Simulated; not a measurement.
# Nudged elastic band of C2H9BOSi2 (part 1 of 2)

C2H9BOSi2, SMILES C=C([SiH3])OB[SiH3], computed with RKS PBE0-D4/def2-SVP.

The run did not end well. One setting was made poor on purpose. It belongs to a series of runs on one base structure; here: band between the two ends.

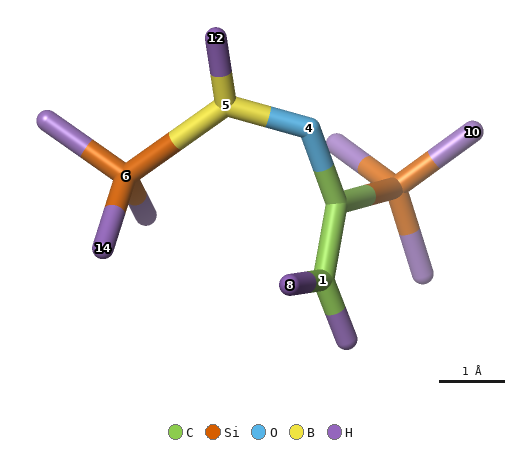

Figure 1. The structure as given in the input (stick view, seen at a tilt; atoms are numbered from 1 in the order of the input).

Input file
```yaml
crystal:
  periodic: [false, false, false]
  atoms:
    - { symbol: C, position_ang: [-1.003117, -0.249978, 1.439946] }
    - { symbol: C, position_ang: [0.134686, -0.598507, 0.83199] }
    - { symbol: Si, position_ang: [0.510671, -2.313182, 0.137323] }
    - { symbol: O, position_ang: [1.168183, 0.301865, 0.696056] }
    - { symbol: B, position_ang: [1.139516, 1.402806, -0.090857] }
    - { symbol: Si, position_ang: [-0.431626, 1.847981, -1.315208] }
    - { symbol: H, position_ang: [-1.808691, -0.976389, 1.560585] }
    - { symbol: H, position_ang: [-1.152623, 0.756224, 1.844743] }
    - { symbol: H, position_ang: [0.797609, -2.18927, -1.322637] }
    - { symbol: H, position_ang: [1.710538, -2.881178, 0.817986] }
    - { symbol: H, position_ang: [-0.675763, -3.187732, 0.361901] }
    - { symbol: H, position_ang: [2.13068, 2.095574, -0.017696] }
    - { symbol: H, position_ang: [0.007571, 2.773362, -2.406791] }
    - { symbol: H, position_ang: [-1.525638, 2.542184, -0.559976] }
    - { symbol: H, position_ang: [-1.023796, 0.625437, -1.947865] }
basis:
  gaussian: { orbitals: def2-SVP }
hamiltonian:
  xc: pbe0
  dispersion: d4
neb:
  order_check: false
  images: 9
  f_tol: 0.05
  max_iterations: 21
  initial_path: idpp
  max_displacement: 0.02
  optimiser: lbfgs
  final_atoms:
    - { symbol: C, position_ang: [-1.00259475, -0.25201934, 1.46211311] }
    - { symbol: C, position_ang: [0.13281552, -0.59149202, 0.84451194] }
    - { symbol: Si, position_ang: [0.5031512, -2.29575282, 0.12217721] }
    - { symbol: O, position_ang: [1.16408058, 0.3127787, 0.71741484] }
    - { symbol: B, position_ang: [1.13923184, 1.40571972, -0.08038469] }
    - { symbol: Si, position_ang: [-0.4221499, 1.8288865, -1.32398918] }
    - { symbol: H, position_ang: [-1.15062253, 0.74897224, 1.87993848] }
    - { symbol: H, position_ang: [-1.80681677, -0.98062955, 1.57774172] }
    - { symbol: H, position_ang: [0.77889426, -2.15056233, -1.33829097] }
    - { symbol: H, position_ang: [1.70773587, -2.8760984, 0.78407653] }
    - { symbol: H, position_ang: [-0.68327721, -3.17151274, 0.34264348] }
    - { symbol: H, position_ang: [2.12567668, 2.10434436, -0.00332568] }
    - { symbol: H, position_ang: [0.02231715, 2.74157122, -2.42418513] }
    - { symbol: H, position_ang: [-1.52426105, 2.52848512, -0.58527739] }
    - { symbol: H, position_ang: [-1.00598089, 0.59650634, -1.94566425] }
```

Run as:
```bash
dft run input.yaml --threads 2 --pin off --max-ram 3072MiB --backend cpu --events-out ev --progress --plain --runs-dir out
```

Log
```
Engine: dft, aarch64-unknown-linux-gnu
Functional definition: PBE0
  parameter a = 0.25
  parameter kappa = 0.804
  parameter beta = 0.06672455060314922
  exchange = (1 - a)*pbe_x(kappa = kappa, mu = beta*pi^2/3) + a*exact_x
  correlation = pbe_c(beta = beta)
1487 factors; integrals over basis functions are off by at most 2.9e-4 eV
mean field evaluation 1: about -20673.5683 eV, gradient 4.1e1 eV
mean field evaluation 2: about -20671.5688 eV, gradient 5.1e1 eV
mean field evaluation 4: about -20677.4320 eV, gradient 3.5e0 eV
mean field evaluation 8: about -20677.4953 eV, gradient 5.7e-2 eV
mean field evaluation 16: about -20677.4953 eV, gradient 3.4e-5 eV
mean field -20677.49527291 eV, -759.8839355697 hartree, gradient 3.4e-5 eV, S^2 0.000000; 0 other end points of the search recorded, 0 dependent functions left out
the calculation of the forces begins
reference -20677.49530733 eV, -759.8839368348 hartree; 31, 31 occupied and 106, 106 virtual orbitals, 1487 factors
1487 factors; integrals over basis functions are off by at most 6.5e-4 eV
mean field evaluation 32: about -20677.4947 eV, gradient 3.4e-5 eV
mean field -20677.49468118 eV, -759.8839138241 hartree, gradient 3.4e-5 eV, S^2 0.000000; 0 other end points of the search recorded, 0 dependent functions left out
[... from here on the field's lines of each further geometry are left out, up to the last ...]
NEB iter   1: max|band force component| = 3.201e0 eV/Å  barrier→ = 3.9400 eV  barrier← = 3.9401 eV  Δτ_max = 0.0200 Å  (300 SCF iters)
NEB iter   2: max|band force component| = 1.963e0 eV/Å  barrier→ = 3.7763 eV  barrier← = 3.7764 eV  Δτ_max = 0.0200 Å  (280 SCF iters)
NEB iter   3: max|band force component| = 1.310e0 eV/Å  barrier→ = 3.6602 eV  barrier← = 3.6603 eV  Δτ_max = 0.0200 Å  (271 SCF iters)
NEB iter   4: max|band force component| = 1.119e0 eV/Å  barrier→ = 3.5857 eV  barrier← = 3.5859 eV  Δτ_max = 0.0200 Å  (275 SCF iters)
NEB iter   5: max|band force component| = 8.739e-1 eV/Å  barrier→ = 3.5392 eV  barrier← = 3.5393 eV  Δτ_max = 0.0200 Å  (276 SCF iters)
NEB iter   6: max|band force component| = 7.380e-1 eV/Å  barrier→ = 3.5031 eV  barrier← = 3.5032 eV  Δτ_max = 0.0200 Å  (277 SCF iters)
NEB iter   7: max|band force component| = 7.750e-1 eV/Å  barrier→ = 3.4788 eV  barrier← = 3.4789 eV  Δτ_max = 0.0126 Å  (276 SCF iters)
NEB iter   8: max|band force component| = 2.223e0 eV/Å  barrier→ = 3.4679 eV  barrier← = 3.4680 eV  CI = image 5  Δτ_max = 0.0200 Å  (266 SCF iters)
NEB iter   9: max|band force component| = 2.316e0 eV/Å  barrier→ = 3.5654 eV  barrier← = 3.5655 eV  CI = image 5  Δτ_max = 0.0200 Å  (238 SCF iters)
NEB iter  10: max|band force component| = 2.383e0 eV/Å  barrier→ = 3.6637 eV  barrier← = 3.6638 eV  CI = image 5  Δτ_max = 0.0200 Å  (222 SCF iters)
NEB iter  11: max|band force component| = 2.433e0 eV/Å  barrier→ = 3.7619 eV  barrier← = 3.7620 eV  CI = image 5  Δτ_max = 0.0200 Å  (222 SCF iters)
NEB iter  12: max|band force component| = 2.469e0 eV/Å  barrier→ = 3.8598 eV  barrier← = 3.8600 eV  CI = image 5  Δτ_max = 0.0200 Å  (218 SCF iters)
NEB iter  13: max|band force component| = 2.493e0 eV/Å  barrier→ = 3.9575 eV  barrier← = 3.9577 eV  CI = image 5  Δτ_max = 0.0200 Å  (219 SCF iters)
NEB iter  14: max|band force component| = 2.507e0 eV/Å  barrier→ = 4.0550 eV  barrier← = 4.0551 eV  CI = image 5  Δτ_max = 0.0200 Å  (221 SCF iters)
NEB iter  15: max|band force component| = 2.512e0 eV/Å  barrier→ = 4.1521 eV  barrier← = 4.1522 eV  CI = image 5  Δτ_max = 0.0200 Å  (220 SCF iters)
NEB iter  16: max|band force component| = 2.509e0 eV/Å  barrier→ = 4.2489 eV  barrier← = 4.2490 eV  CI = image 5  Δτ_max = 0.0200 Å  (221 SCF iters)
NEB iter  17: max|band force component| = 2.497e0 eV/Å  barrier→ = 4.3452 eV  barrier← = 4.3453 eV  CI = image 5  Δτ_max = 0.0200 Å  (219 SCF iters)
NEB iter  18: max|band force component| = 2.473e0 eV/Å  barrier→ = 4.4410 eV  barrier← = 4.4411 eV  CI = image 5  Δτ_max = 0.0200 Å  (221 SCF iters)
NEB iter  19: max|band force component| = 2.436e0 eV/Å  barrier→ = 4.5361 eV  barrier← = 4.5362 eV  CI = image 5  Δτ_max = 0.0200 Å  (220 SCF iters)
NEB iter  20: max|band force component| = 2.376e0 eV/Å  barrier→ = 4.6300 eV  barrier← = 4.6302 eV  CI = image 5  Δτ_max = 0.0200 Å  (215 SCF iters)
the calculation of the forces begins
reference -20676.99623936 eV, -759.8655964250 hartree; 31, 31 occupied and 106, 106 virtual orbitals, 1487 factors
these checks for a lower state are left out or cut short: starts, cluster_reference, orbital_swaps, neighbouring_geometries, increment
1487 factors; integrals over basis functions are off by at most 6.7e-4 eV
mean field -20677.37147322 eV, -759.8793860150 hartree, gradient 3.2e-5 eV, S^2 0.000000; 0 other end points of the search recorded, 0 dependent functions left out
the calculation of the forces begins
reference -20677.37150791 eV, -759.8793872900 hartree; 31, 31 occupied and 106, 106 virtual orbitals, 1487 factors
NEB iter  21: max|band force component| = 2.266e0 eV/Å  barrier→ = 4.7221 eV  barrier← = 4.7222 eV  CI = image 5  Δτ_max = 0.0200 Å  (216 SCF iters)
```

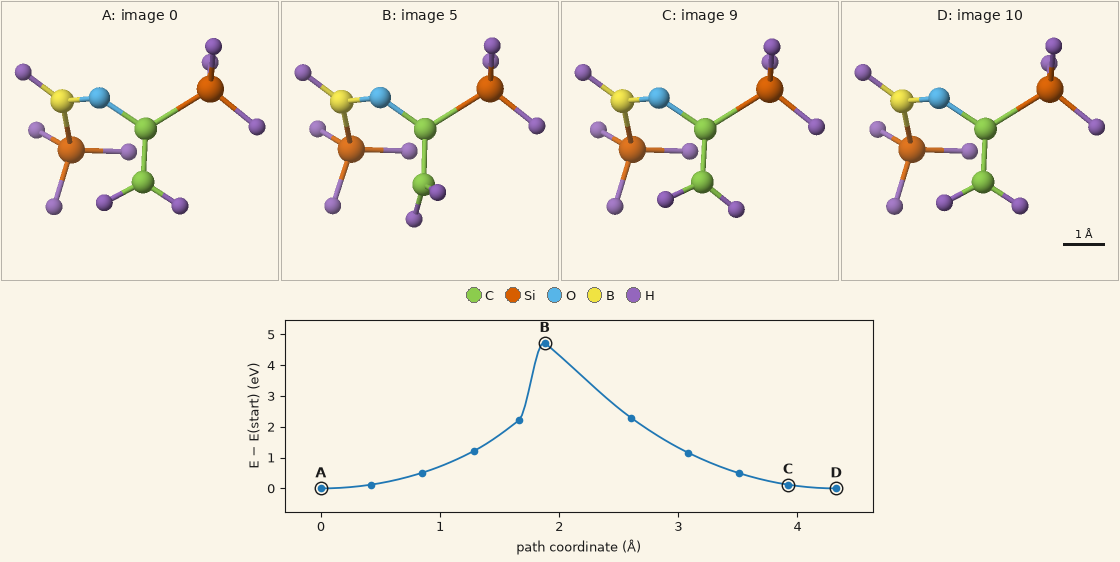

Figure 2. Images of the last band (counted from 0; ball-and-stick, seen at a tilt) above the energy along the path; the line is a cubic interpolation that uses the forces. The highest image is number 5, 4.722 eV above the start and 4.722 eV above the end (the climbing image); start and end have the same energy. The path is 4.33 Å long. The band had not converged after 21 iterations.

The PBE0-D4/def2-SVP path search behind this (15 atoms in its input) lasted 13 min of wall time on 2 threads of Arm Neoverse V2, with a peak memory of 0.4 GiB. The host was shared, and the program was a development build.
